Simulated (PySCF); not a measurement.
C$_{4}$H$_{3}$F$_{3}$O$_{2}$ (SMILES O=COCC(F)=C(F)F)

```xyz
12

O     1.2374   -0.3498   -1.5424
C     1.8983   -0.2765   -0.5525
O     1.5232    0.2616    0.6019
C     0.2013    0.7990    0.6606
C    -0.8438   -0.2724    0.5467
F    -0.8071   -1.2165    1.5040
C    -1.7603   -0.3572   -0.4112
F    -2.6872   -1.2904   -0.5078
F    -1.8869    0.5397   -1.3730
H     2.9305   -0.6460   -0.4467
H     0.0552    1.5258   -0.1446
H     0.1407    1.2821    1.6389
```

Geometry: GFN2-xTB.

These are results of PBE0/pcSseg-1, SCF density, gas phase, non-relativistic (PySCF), not measurements.

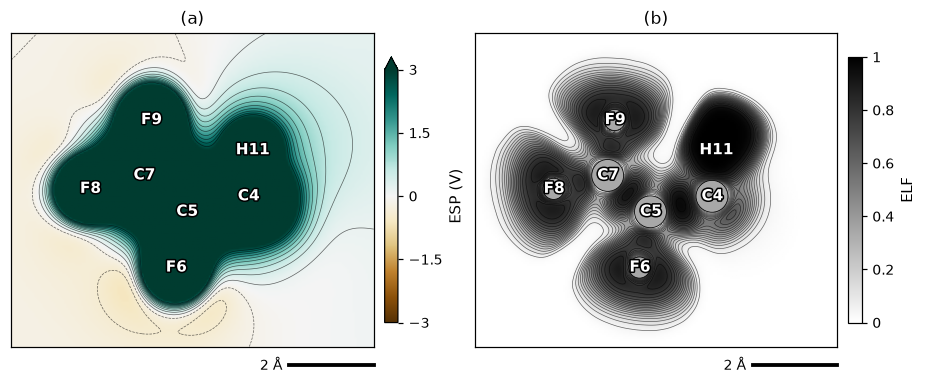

Figure 1. (a) molecular electrostatic potential; (b) ELF on the plane of atoms C5, C7 and F9. Grey discs cover the atomic cores in the ELF map.

**What do the fields say about this system?**

- Atoms in the plane: C, F and H.
- C–F (1.32 Å): the ELF peaks at about 0.85 between the atoms (a polar covalent bond).
- C–C (1.33 Å): the ELF peaks at about 0.90 between the atoms: a short, multiple covalent bond.
- C–H (1.09 Å): the ELF climbs to about 1 towards the hydrogen, as it does in any bond to H: an ordinary covalent bond to hydrogen.
- C–C (1.50 Å): the ELF peaks at about 0.95 between the atoms; a shared electron pair.
- The ELF also peaks beside F6, F8 and F9, away from the bonds: lone-pair regions.
- In this plane, outside the dense part of the molecule, the potential is most negative (−0.6 V) near F6.

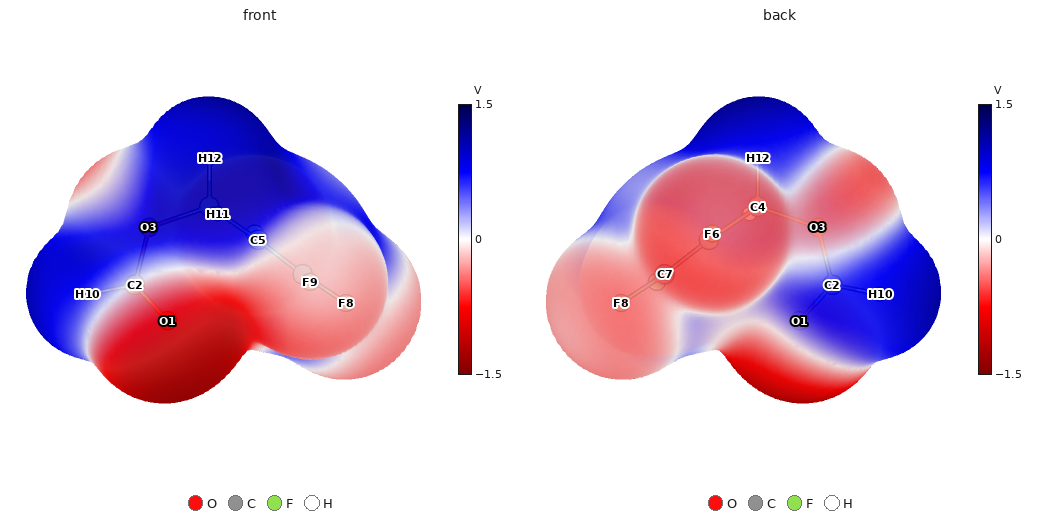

Figure 2. The molecular electrostatic potential painted on the density surface at 0.001 e/bohr³, seen from the front and from behind; red is negative and blue positive.

**Where is the surface potential most negative and most positive?**

The most negative region (about −1.3 V, or −30 kcal/mol for a unit charge) lies over O1, the most positive (about +1.2 V, or +28 kcal/mol for a unit charge) over H12. O1 is a likely acceptor of a hydrogen bond.

**What dipole moment does the calculation give?**

Its dipole moment is 2.36 D.

Time and hardware: the PBE0/pcSseg-1 NMR shielding run behind this (12 atoms in its input) needed 13 s of wall time on one thread of AMD EPYC 9R45, with a peak memory of 0.75 GiB. The host was shared, so the time is rough.
